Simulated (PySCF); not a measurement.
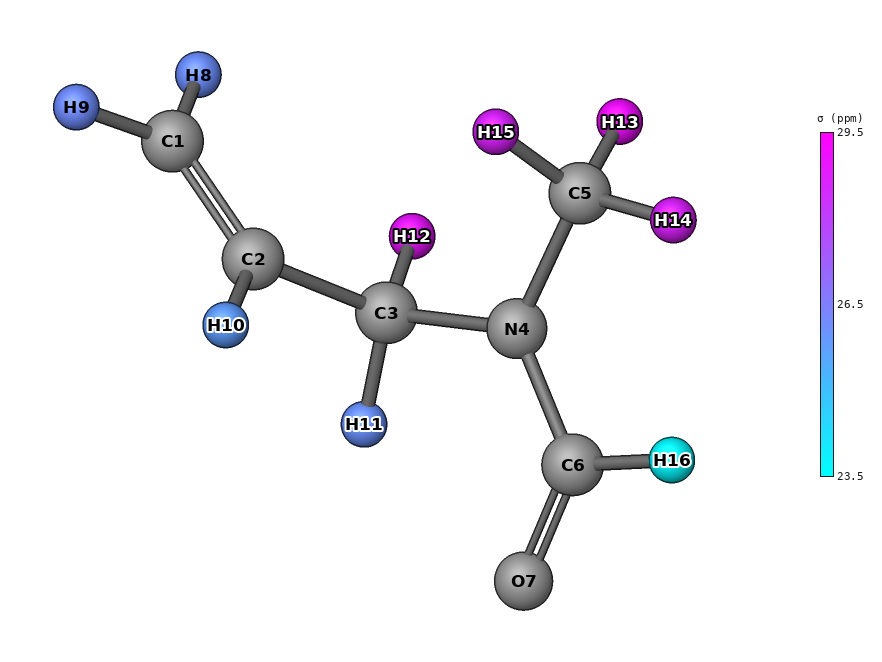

Atoms are coloured by their isotropic NMR shieldings (H only, the others grey). Geometry: an end point of a reaction path computed with GFN2-xTB. Properties computed with GIAO PBE0/pcSseg-1 NMR shielding, non-relativistic, gas phase (PySCF 2.14.0).

Question: Which H atom is the most shielded (lowest chemical shift)?

Answer: H13 (29.17 ppm).

Question: Which H atom is the least shielded (highest chemical shift)?

Answer: H16 (23.68 ppm).

Question: How wide is the range of H shifts?

Answer: 5.49 ppm.

List the isotropic NMR shieldings of the H atoms.

| atom | σ (ppm) |
| --- | --- |
| H8 | 26.09 |
| H9 | 26.17 |
| H10 | 25.79 |
| H11 | 26.05 |
| H12 | 28.97 |
| H13 | 29.17 |
| H14 | 28.70 |
| H15 | 28.67 |
| H16 | 23.68 |

Run time: the PBE0/pcSseg-1 NMR shielding run behind this (16 atoms in its input) took 15 s on one thread (processor not recorded).
